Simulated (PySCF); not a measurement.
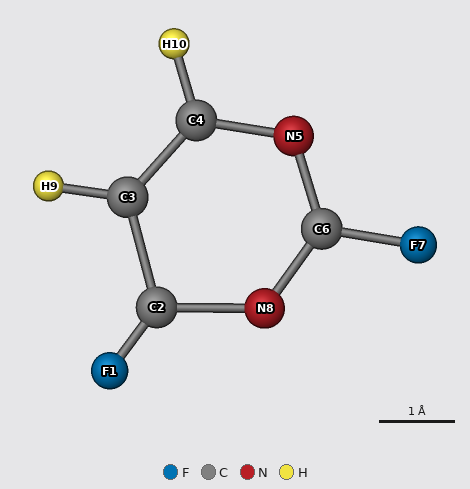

The structure as given in the input (ball-and-stick view, seen on its broad side; atoms are numbered from 1 in the order of the input). Bond lengths as drawn: C–C 1.39 to 1.54 Å, C–F 1.06 to 1.32 Å, C–H 1.08 Å and C–N 1.31 to 1.45 Å.

## Run report: C₄H₂F₂N₂, NMR shielding calculation

The run: NMR shielding calculation of C₄H₂F₂N₂ (2,4-difluoropyrimidine). Method and program: GIAO wB97X/6-311+G(2d,p) NMR shielding, non-relativistic, gas phase (PySCF 2.14.0).

Some settings of this run were made unusual or wrong on purpose. The geometry comes from this level: GFN2-xTB, altered. Figures and captions count atoms from 1; the log counts them from 0 in places.

The input
```
{"job": {"kind": "nmr", "xc": "wB97X", "basis": "6-311+G(2d,p)", "pop": false, "scf": {"max_cycle": 75}}, "charge": 0, "multiplicity": 1}
F     -1.357027    -2.129400    -0.210121
C     -0.734141    -1.275424    -0.120500
C     -1.135967     0.211651    -0.084530
C     -0.222813     1.246972     0.037599
N      1.081808     1.034622     0.133129
C      1.470262    -0.217975     0.106387
F      2.766908    -0.437085     0.200346
N      0.712506    -1.290506    -0.004591
H     -2.197734     0.365631    -0.163765
H     -0.530640     2.282673     0.061114
```

The first line tells a small driver script what to run in PySCF; the rest is the geometry in Å.

Launched with:
```bash
OMP_NUM_THREADS=1 python <driver script> task.json out
```

Output
```
final grid: 100768 points
cycle   1  E = -462.5492990146  dE =  2.353e+00  |g| = 8.618e-01  |ddm| = 3.234e+00
cycle   2  E = -462.5780831311  dE = -2.878e-02  |g| = 8.786e-01  |ddm| = 1.226e+00
cycle   3  E = -462.7075965686  dE = -1.295e-01  |g| = 7.160e-02  |ddm| = 5.628e-01
cycle   4  E = -462.7085561814  dE = -9.596e-04  |g| = 4.084e-02  |ddm| = 1.023e-01
cycle   5  E = -462.7089328210  dE = -3.766e-04  |g| = 1.100e-02  |ddm| = 4.348e-02
cycle   6  E = -462.7089690432  dE = -3.622e-05  |g| = 4.214e-03  |ddm| = 1.362e-02
cycle   7  E = -462.7089756383  dE = -6.595e-06  |g| = 1.721e-03  |ddm| = 5.827e-03
cycle   8  E = -462.7089774750  dE = -1.837e-06  |g| = 8.113e-04  |ddm| = 3.065e-03
cycle   9  E = -462.7089778781  dE = -4.031e-07  |g| = 2.574e-04  |ddm| = 1.505e-03
cycle  10  E = -462.7089779396  dE = -6.147e-08  |g| = 9.899e-05  |ddm| = 7.246e-04
cycle  11  E = -462.7089779457  dE = -6.088e-09  |g| = 4.628e-05  |ddm| = 1.938e-04
cycle  12  E = -462.7089779471  dE = -1.405e-09  |g| = 2.216e-05  |ddm| = 8.831e-05
cycle  13  E = -462.7089779474  dE = -3.363e-10  |g| = 8.778e-06  |ddm| = 4.700e-05
converged SCF energy = -462.7089779474

GIAO shielding tensors (ppm)
atom      isotropic    diamagn.    paramagn.     s11        s22        s33       span
  0 F      218.360     457.483    -239.123     29.663    198.285    427.131    397.468
  1 C       -4.036     262.860    -266.896   -134.247     11.076    111.062    245.309
  2 C       74.761     253.173    -178.412     -3.226     64.507    163.003    166.229
  3 C       26.358     257.492    -231.134    -89.182     21.655    146.601    235.783
  4 N        0.675     309.730    -309.055   -216.270    -55.548    273.844    490.114
  5 C       20.004     259.776    -239.772    -72.648     62.185     70.475    143.123
  6 F      226.120     472.543    -246.423    141.775    222.368    314.217    172.441
  7 N      -34.734     304.819    -339.553   -258.192    -15.993    169.985    428.177
  8 H       25.978      30.049      -4.071     23.811     24.613     29.511      5.700
  9 H       22.893      30.690      -7.798     19.752     22.495     26.430      6.678
```

What the run reported

| quantity | value |
| --- | --- |
| outcome | converged |
| total energy | −462.708978 hartree |
| HOMO | −9.98 eV |
| LUMO | 0.77 eV |
| dipole moment | 4.64 D |
| isotropic shielding, F | 218.4 to 226.1 ppm |
| isotropic shielding, C | −4.0 to 74.8 ppm |
| isotropic shielding, N | −34.7 to 0.7 ppm |
| isotropic shielding, H | 22.9 to 26.0 ppm |
| hardware | 1 CPU thread, shared host |
| wall time | 26 s |
| peak memory | 1 GiB |

Diagnosis

Some settings of this run were drawn to be unusual or wrong. It converged; results that depend on the unusual settings are not reference values.

Hardware: one thread of Intel Xeon 6975P-C. The machine was shared with other jobs.
